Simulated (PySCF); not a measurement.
```csv
atom,x (Å),y (Å),z (Å)
Si,-2.5919,1.2128,0.6080
N,-1.8001,-0.2898,0.2769
Si,-0.3801,-0.4944,-0.6845
C,0.4033,-2.2288,-0.5683
Si,1.9390,-1.4207,0.2209
N,1.1109,0.1142,0.0273
Si,1.5487,1.7048,0.5308
H,-1.7978,2.1188,1.4447
H,-2.8645,1.8324,-0.6864
H,-3.8278,0.8394,1.3029
H,-1.9492,-1.0084,0.9667
H,-0.6395,0.0976,-1.9941
H,-0.1212,-2.9462,0.0548
H,0.5799,-2.7056,-1.5262
H,2.1927,-1.7514,1.6253
H,3.1701,-1.4718,-0.5670
H,0.7750,2.6508,-0.2757
H,1.2531,1.8961,1.9591
H,2.9895,1.8594,0.3077
```

Geometry: GFN2-xTB.

Level of theory: PBE0/pcSseg-1, SCF density, gas phase, non-relativistic (PySCF 2.14.0).

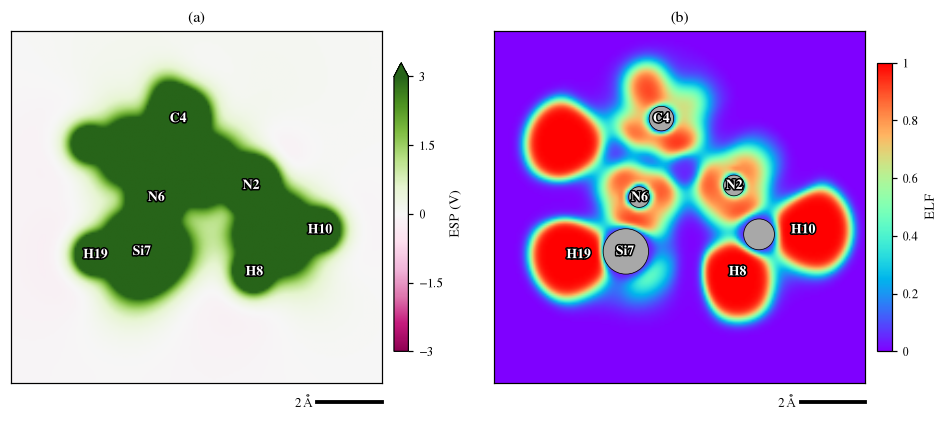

CH12N2Si4. (a) molecular electrostatic potential; (b) electron localisation function on the plane of atoms N6, Si7 and H19. Grey discs cover the atomic cores in the ELF map.

> Interpret the plot.

- The section cuts through N, C, Si and H sites.
- Si–N (1.72 Å): the ELF peaks at about 0.90 between the atoms (a polar covalent bond).
- Si–H (1.47 Å): the ELF climbs to about 1 towards the hydrogen, as it does in any bond to H.
- The potential has no marked negative region in this plane.

Cost: the PBE0/pcSseg-1 NMR shielding run behind this (19 atoms in its input) took 48 s on one thread of Arm Neoverse V2, with a peak memory of 0.93 GiB. The host was shared with other jobs, which can slow a run.
